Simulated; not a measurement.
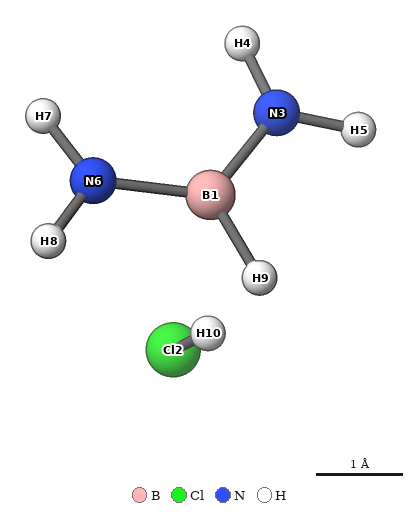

Starting structure of BN2H6Cl. A ball-and-stick model, seen at a tilt.

The run was meant to prepare an end point of a later path (reaction) calculation, from a guessed geometry; whether the relaxed structure still is that end point isn't judged here.

Computed with RKS PBE/6-31G*.

Input
```yaml
crystal:
  periodic: [false, false, false]
  atoms:
    - { symbol: B, position_ang: [-0.030911, 0.645405, -0.553706] }
    - { symbol: Cl, position_ang: [-0.004387, 0.12477, 2.482855] }
    - { symbol: "N", position_ang: [1.226182, 0.027534, -0.776517] }
    - { symbol: H, position_ang: [1.337625, -0.961612, -0.987429] }
    - { symbol: H, position_ang: [2.093815, 0.471187, -0.490598] }
    - { symbol: "N", position_ang: [-1.282042, 0.034732, -0.82557] }
    - { symbol: H, position_ang: [-1.391689, -0.946659, -1.069985] }
    - { symbol: H, position_ang: [-2.164566, 0.506699, -0.658475] }
    - { symbol: H, position_ang: [-0.032447, 1.800352, -0.214715] }
    - { symbol: H, position_ang: [-0.10398, 0.947493, 1.43044] }
basis:
  gaussian: { orbitals: "6-31G*" }
hamiltonian:
  xc: pbe
relax:
  f_tol: 0.03
  max_steps: 50
output:
  orbitals: {}
```

Launched with:
```bash
dft run input.yaml --threads 1 --pin off --max-ram 2048MiB --backend cpu --events-out ev --progress --plain --runs-dir out
```

> What does the optimiser find from here?

The energy falls by 9.99 kcal/mol in 18 accepted moves (21 points after the start). The largest force component goes from 0.72 to 0.024 eV/Å. The line search rejected the trial steps at points 7, 16, 19 of the run, counted from 0. The forces were under the threshold at step 6 (counted from 0), but the run went on from there. The largest move after the best rigid fit is that of H10, 1.13 Å. By element the largest moves are H 1.13 Å, Cl 0.90 Å, N 0.66 Å, B 0.35 Å. Among the contacts that change: B1–N6 1.419 → 1.460 Å, Cl2–H10 1.340 → 1.372 Å, B1–N3 1.418 → 1.406 Å, N6–H8 1.015 → 1.021 Å. Bond angles that change, for instance: B1–N6–H8 122.4° → 116.6°, B1–N6–H7 123.8° → 119.0°, H7–N6–H8 113.2° → 110.2°.

Final geometry:

```xyz
10

B     0.1906    0.8173   -0.7612
Cl   -0.8218   -0.0398    2.8137
N     1.3531    0.0801   -1.0484
H     1.4552   -0.9231   -0.9046
H     2.2202    0.5375   -1.3144
N    -1.0134    0.1765   -0.2409
H    -1.1584   -0.8219   -0.4132
H    -1.8902    0.6860   -0.3588
H     0.1898    2.0150   -0.8889
H    -0.8776    0.1223    1.4527
```

The end point in the same view:

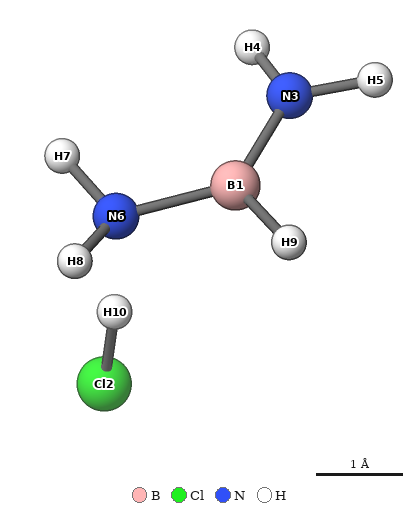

Cost: the PBE/6-31G* relaxation behind this (10 atoms in its input) took 50 s of wall time on one thread of Arm Neoverse V2, with a peak memory of 0.13 GiB. The host was shared, so the time is rough. The program was a development build.
